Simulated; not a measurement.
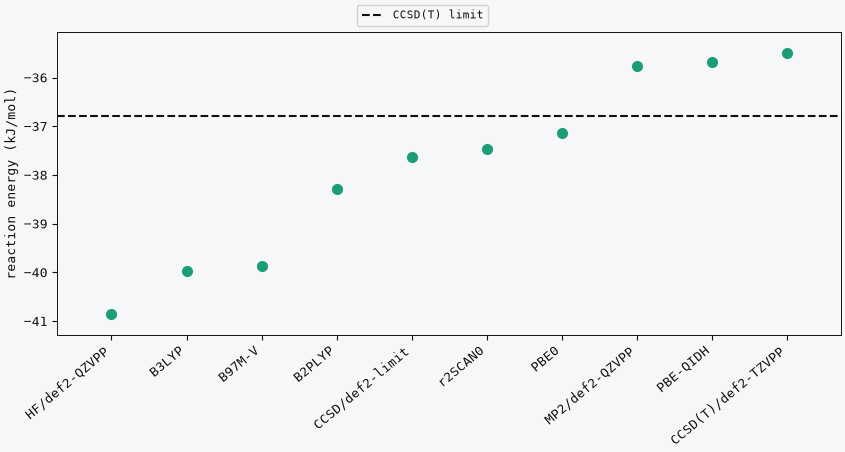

Electronic reaction energy of SiH₄S₂O (O[SiH2]SS) + HF (F) → SiH₃S₂F (F[SiH2]SS) + H₂O (O) (SMILES in brackets) at several levels (functionals in def2-TZVPP unless a basis is named), isolated molecules at PBE0-D4 triple-zeta geometries, minima by their frequencies, no zero-point or thermal terms. The line is frozen-core CCSD(T) at the basis limit (MP2 extrapolated from triple and quadruple zeta, plus CCSD(T) less MP2 in a smaller set). B2PLYP and PBE-QIDH hold a correlation term that converges slowly with the basis, so part of the distance to the limit is basis error. No dispersion term is added to B3LYP, B2PLYP, r2SCAN0, PBE0 and PBE-QIDH. The distance of MP2/def2-QZVPP and CCSD(T)/def2-TZVPP to the limit includes basis error.

### What range do the values span, the line included?

From −40.9 kJ/mol (HF/def2-QZVPP) to −35.5 kJ/mol (CCSD(T)/def2-TZVPP).

### Which level comes closest to the line (CCSD(T) limit), and which misses most?

Closest PBE0 (−37.1 kJ/mol), against −36.8 kJ/mol; farthest HF/def2-QZVPP (−40.9 kJ/mol).

Known limits of this run: one conformer of each flexible molecule.
